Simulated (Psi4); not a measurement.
## Geometry relaxation of N2 (part 1 of 2)

The run: geometry relaxation of N2, SMILES N#N. Method and program: CAM-B3LYP/6-311+G**, RKS (Psi4 1.11).

The geometry comes from this level: PBE0-D4/def2-TZVP.

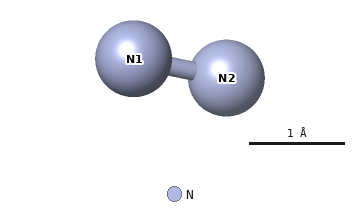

Fig. 1: The input geometry (ball-and-stick view, seen at a tilt; atoms are numbered from 1 in the order of the input). Bond lengths as drawn: N–N 1.09 Å.

## Input file (calc.py)
```python
import psi4

psi4.set_memory(1600000000)
psi4.set_num_threads(1)
psi4.core.set_output_file('run.log', False)

mol = psi4.geometry("""
0 1
N      0.465500    -0.150300     0.239800
N     -0.465500     0.150300    -0.239800
symmetry c1
""")

options = {'reference': 'rks', 'puream': True, 'scf_type': 'pk', 'dft_radial_points': 99, 'dft_spherical_points': 590, 'g_convergence': 'gau_tight', 'geom_maxiter': 50}
psi4.set_options(options)

E = psi4.optimize("cam-b3lyp/6-311+G**")
print(f'total energy {E:.8f} hartree = {E * 27.211386:.5f} eV')
print(mol.to_string(dtype='xyz', units='Angstrom'))
```

Run on 1 thread of AMD EPYC (Zen 5), 16 GiB of memory available, shared host.

Launch command:
```bash
python calc.py
```

## Log
```
gradient() will perform analytic gradient computation.

   => Loading Basis Set <=

    Name: 6-311+G**
    Role: ORBITAL
    Keyword: BASIS

         ---------------------------------------------------------
                                   SCF
                              RKS Reference
                        1 Threads,   1525 MiB Core
         ---------------------------------------------------------

  ==> Geometry <==

    Molecular point group: c1
    Full point group: D_inf_h

    Geometry (in Angstrom), charge = 0, multiplicity = 1:

       Center              X                  Y                   Z               Mass
    ------------   -----------------  -----------------  -----------------  -----------------
         N            0.544779202980     0.000000000000     0.000000000000    14.003074004430
         N           -0.544779202980    -0.000000000000     0.000000000000    14.003074004430

  Running in c1 symmetry.

  Rotational constants: A = ************  B =      2.02816  C =      2.02816 [cm^-1]
  Rotational constants: A = ************  B =  60802.68807  C =  60802.68807 [MHz]
  Nuclear repulsion =   23.798341769446306

  Charge       = 0
  Multiplicity = 1
  Electrons    = 14
  Nalpha       = 7
  Nbeta        = 7

  ==> Algorithm <==

  SCF Algorithm Type is PK.
  DIIS enabled.
  MOM disabled.
  Fractional occupation disabled.
  Guess Type is SAD.
  Energy threshold   = 1.00e-08
  Density threshold  = 1.00e-08
  Integral threshold = 1.00e-12

  ==> Primary Basis <==

  Basis Set: 6-311+G**
    Blend: 6-311+G**
    Number of shells: 20
    Number of basis functions: 44
    Number of Cartesian functions: 46
    Spherical Harmonics?: true
    Max angular momentum: 2

  ==> DFT Potential <==

   => LibXC <=

    Version 7.1.2

   => Composite Functional: CAM-B3LYP <=

    CAM-B3LYP Hyb-GGA Exchange-Correlation Functional

    Deriv               =              1
    GGA                 =           TRUE
    Meta                =          FALSE

    Exchange Hybrid     =           TRUE
    MP2 Hybrid          =          FALSE

   => Exchange Functionals <=

    0.3500         Becke 88 [omega = 0.3300]
    0.4600   Short-range recipe for B88 functional - erf [omega = 0.3300]

   => Exact (HF) Exchange <=

    0.4600            HF,LR [omega = 0.3300]
    0.1900               HF

   => Correlation Functionals <=

    0.1900   Vosko, Wilk & Nusair (VWN5)
    0.8100   Lee, Yang & Parr

   => LibXC Density Thresholds  <==

    XC_HYB_GGA_XC_CAM_B3LYP:  1.00E-14

   => Molecular Quadrature <=

    Radial Scheme          =       TREUTLER
    Pruning Scheme         =           NONE
    Nuclear Scheme         =       TREUTLER

    Blocking Scheme        =         OCTREE
    BS radius alpha        =              1
    Pruning alpha          =              1
    Radial Points          =             99
    Spherical Points       =            590
    Total Points           =         114224
    Total Blocks           =            932
    Max Points             =            256
    Max Functions          =             44
    Weights Tolerance      =       1.00E-15

  ==> Integral Setup <==

  Using in-core PK algorithm.
   Calculation information:
      Number of atoms:                   2
      Number of AO shells:              20
      Number of primitives:             38
      Number of atomic orbitals:        46
      Number of basis functions:        44

      Integral cutoff                 1.00e-12
      Number of threads:                 1

  Performing in-core PK
  Using 1471635 doubles for integral storage.
  We computed 22155 shell quartets total.
  Whereas there are 22155 unique shell quartets.

  Computing range-separated integrals for PK
  We computed 22155 wK shell quartets total.
  Whereas there are 22155 wK unique shell quartets.

  ==> DiskJK: Disk-Based J/K Matrices <==

    J tasked:                  Yes
    K tasked:                  Yes
    wK tasked:                 Yes
    Omega:               3.300E-01
    Memory [MiB]:             1006
    Schwarz Cutoff:          1E-12

  Cached 100.0% of DFT collocation blocks in 0.135 [GiB].

  Minimum eigenvalue in the overlap matrix is 2.0330272477E-04.
  Reciprocal condition number of the overlap matrix is 4.3826194545E-05.
    Using symmetric orthogonalization.

  ==> Pre-Iterations <==

  SCF Guess: Superposition of Atomic Densities via on-the-fly atomic UHF (no occupation information).

   -------------------------
    Irrep   Nso     Nmo
   -------------------------
     A         44      44
   -------------------------
    Total      44      44
   -------------------------

  ==> Iterations <==

                        Total Energy        Delta E     RMS |[F,P]|

   @RKS iter SAD:  -108.85772124967977   -1.08858e+02   0.00000e+00
   @RKS iter   1:  -109.48502617530356   -6.27305e-01   6.32741e-03 ADIIS/DIIS
   @RKS iter   2:  -109.50669788439424   -2.16717e-02   3.43022e-03 ADIIS/DIIS
   @RKS iter   3:  -109.51547061717027   -8.77273e-03   1.86530e-04 ADIIS/DIIS
   @RKS iter   4:  -109.51549614243308   -2.55253e-05   1.84951e-05 DIIS
   @RKS iter   5:  -109.51549678615423   -6.43721e-07   2.19865e-06 DIIS
   @RKS iter   6:  -109.51549679704482   -1.08906e-08   1.44161e-07 DIIS
   @RKS iter   7:  -109.51549679709753   -5.27081e-11   1.44647e-08 DIIS
   @RKS iter   8:  -109.51549679709788   -3.55271e-13   6.44752e-10 DIIS
  Energy and wave function converged.

  ==> Post-Iterations <==

   Electrons on quadrature grid:
      Ntotal   =   13.9999999859 ; deviation = -1.406e-08

    Orbital Energies [Eh]
    ---------------------

    Doubly Occupied:

       1A    -14.497631     2A    -14.495775     3A     -1.224244
       4A     -0.630211     5A     -0.546023     6A     -0.546023
       7A     -0.511819

    Virtual:

       8A      0.022391     9A      0.022391    10A      0.097061
      11A      0.107204    12A      0.119708    13A      0.119708
      14A      0.172054    15A      0.202978    16A      0.202978
      17A      0.287350    18A      0.569557    19A      0.721315
      20A      0.761242    21A      0.761242    22A      0.870727
      23A      0.870727    24A      0.960612    25A      0.981135
      26A      1.285279    27A      1.732246    28A      1.732246
      29A      1.775311    30A      1.775311    31A      2.236166
      32A      2.236166    33A      2.570746    34A      2.937923
      35A      2.937923    36A      3.228109    37A      3.730686
      38A      3.730686    39A      4.015213    40A      4.015213
      41A      4.274014    42A      4.561603    43A     35.082229
      44A     36.385603

    Final Occupation by Irrep:
              A
    DOCC [     7 ]
    NA   [     7 ]
    NB   [     7 ]

  @RKS Final Energy:  -109.51549679709788

   => Energetics <=

    Nuclear Repulsion Energy =             23.7983417694463064
    One-Electron Energy =                -194.8090544883385746
    Two-Electron Energy =                  71.5607086702024020
    DFT Exchange-Correlation Energy =     -10.0654927484080012
    Empirical Dispersion Energy =           0.0000000000000000
    VV10 Nonlocal Energy =                  0.0000000000000000
    Total Energy =                       -109.5154967970978817

Computation Completed

Properties will be evaluated at   0.000000,   0.000000,   0.000000 [a0]

Properties computed using the SCF density matrix

 Multipole Moments:

 ------------------------------------------------------------------------------------
     Multipole            Electronic (a.u.)      Nuclear  (a.u.)        Total (a.u.)
 ------------------------------------------------------------------------------------

 L = 1.  Multiply by 2.5417464519 to convert [e a0] to [Debye]
 Dipole X            :         -0.0000000            0.0000000           -0.0000000
 Dipole Y            :         -0.0000000            0.0000000           -0.0000000
 Dipole Z            :          0.0000000            0.0000000            0.0000000
 Magnitude           :                                                    0.0000000

 ------------------------------------------------------------------------------------

	total time  =          1 seconds =       0.02 minutes

         ------------------------------------------------------------
                                   SCF GRAD
         ------------------------------------------------------------

  ==> Geometry <==

    Molecular point group: c1
    Full point group: D_inf_h

    Geometry (in Angstrom), charge = 0, multiplicity = 1:

       Center              X                  Y                   Z               Mass
    ------------   -----------------  -----------------  -----------------  -----------------
         N            0.544779202980     0.000000000000     0.000000000000    14.003074004430
         N           -0.544779202980    -0.000000000000     0.000000000000    14.003074004430

  Nuclear repulsion =   23.798341769446306

  ==> Basis Set <==

  Basis Set: 6-311+G**
    Blend: 6-311+G**
    Number of shells: 20
    Number of basis functions: 44
    Number of Cartesian functions: 46
    Spherical Harmonics?: true
    Max angular momentum: 2

  ==> DirectJKGrad: Integral-Direct SCF Gradients <==

    Gradient:                    1
    J tasked:                  Yes
    K tasked:                  Yes
    wK tasked:                 Yes
    Omega:               3.300E-01
    Integrals threads:           1
    Schwarz Cutoff:          1E-12

   => Molecular Quadrature <=

    Radial Scheme          =       TREUTLER
    Pruning Scheme         =           NONE
    Nuclear Scheme         =       TREUTLER

    Blocking Scheme        =         OCTREE
    BS radius alpha        =              1
    Pruning alpha          =              1
    Radial Points          =             99
    Spherical Points       =            590
    Total Points           =         114224
    Total Blocks           =            932
    Max Points             =            256
    Max Functions          =             44
    Weights Tolerance      =       1.00E-15

  -Total Gradient:
     Atom            X                  Y                   Z
    ------   -----------------  -----------------  -----------------
       1       -0.003645234599    -0.000000000000     0.000000000000
       2        0.003645234599    -0.000000000000     0.000000000000

	total time  =          1 seconds =       0.02 minutes

    			-----------------------------------------

    			 OPTKING 3.0: for geometry optimizations

    			        with contributions from

    			-----------------------------------------

	                            ===> Fragment 1 <==

	 Z (Atomic Numbers)          Masses                          Geom
	       7.000000            14.003074          1.02948349  0.00000000  0.00000000
	       7.000000            14.003074         -1.02948349 -0.00000000  0.00000000

	 - Coordinate -           - BOHR/RAD -       - ANG/DEG -
	 R(1,2)           =         2.058967           1.089558

	        --- Internal Coordinate Step in ANG or DEG, aJ/ANG or AJ/DEG ---
	-------------------------------------------------------------------------------
	           Coordinate      Previous         Force          Change          New
	           ----------      --------        ------          ------        ------
	               R(1,2)       1.08956        0.03003        0.00103       1.09059
	-------------------------------------------------------------------------------

	                                 ==> Convergence Check <==

	Measures of convergence in internal coordinates in au.

	Criteria marked as inactive (o), active & met (*), and active & unmet ( ).

	----------------------------------------------------------------------------------------------~
	   Step    Total Energy     Delta E     Max Force     RMS Force      Max Disp      RMS Disp   ~
	----------------------------------------------------------------------------------------------~
	  Convergence Criteria              o    1.50e-05 *    1.00e-05 *    6.00e-05 *    4.00e-05 *~
	----------------------------------------------------------------------------------------------~
	     1    -109.51549680   -1.10e+02 o    3.65e-03      3.65e-03      1.94e-03      1.94e-03    ~
	----------------------------------------------------------------------------------------------

Next Geometry in Ang
	Fragment 1 (Ang)

	    N   0.5452931030   0.0000000000   0.0000000000
	    N  -0.5452931030  -0.0000000000   0.0000000000

    Structure for next step:
    Molecular point group: c1
    Full point group: D_inf_h

    Geometry (in Angstrom), charge = 0, multiplicity = 1:

    N            0.545293102955     0.000000000000     0.000000000000
    N           -0.545293102955    -0.000000000000     0.000000000000

gradient() will perform analytic gradient computation.

  ==> Geometry <==

    Molecular point group: c1
    Full point group: D_inf_h

    Geometry (in Angstrom), charge = 0, multiplicity = 1:

       Center              X                  Y                   Z               Mass
    ------------   -----------------  -----------------  -----------------  -----------------
         N            0.545293102955     0.000000000000     0.000000000000    14.003074004430
         N           -0.545293102955    -0.000000000000     0.000000000000    14.003074004430

  Running in c1 symmetry.

  Rotational constants: A = ************  B =      2.02434  C =      2.02434 [cm^-1]
  Rotational constants: A = ************  B =  60688.13765  C =  60688.13765 [MHz]
  Nuclear repulsion =   23.775913524586269

  Charge       = 0
  Multiplicity = 1
  Electrons    = 14
  Nalpha       = 7
  Nbeta        = 7

  ==> Algorithm <==

  SCF Algorithm Type is PK.
  DIIS enabled.
  MOM disabled.
  Fractional occupation disabled.
  Guess Type is READ.
  Energy threshold   = 1.00e-08
  Density threshold  = 1.00e-08
  Integral threshold = 1.00e-12

   => Molecular Quadrature <=

    Radial Scheme          =       TREUTLER
    Pruning Scheme         =           NONE
    Nuclear Scheme         =       TREUTLER

    Blocking Scheme        =         OCTREE
    BS radius alpha        =              1
    Pruning alpha          =              1
    Radial Points          =             99
    Spherical Points       =            590
    Total Points           =         114216
    Total Blocks           =            932
    Max Points             =            256
    Max Functions          =             44
    Weights Tolerance      =       1.00E-15

   => Loading Basis Set <=

    Name: 6-311+G**
    Role: ORBITAL
    Keyword: BASIS

  Reading orbitals from file scr/output.180.npy, no projection.

  ==> DiskJK: Disk-Based J/K Matrices <==

    J tasked:                  Yes
    K tasked:                  Yes
    wK tasked:                 Yes
    Omega:               3.300E-01
    Memory [MiB]:             1006
    Schwarz Cutoff:          1E-12

  Cached 100.0% of DFT collocation blocks in 0.135 [GiB].

  Minimum eigenvalue in the overlap matrix is 2.0442902530E-04.
  Reciprocal condition number of the overlap matrix is 4.4075948600E-05.
    Using symmetric orthogonalization.

  ==> Pre-Iterations <==

  SCF Guess: Orbitals guess was supplied from a previous computation.
```

Run time: the Psi4 run behind this (2 atoms in its input) took 6.3 s (wall time) on one thread of AMD EPYC 9R45 (Zen 5). The machine was shared with other jobs.
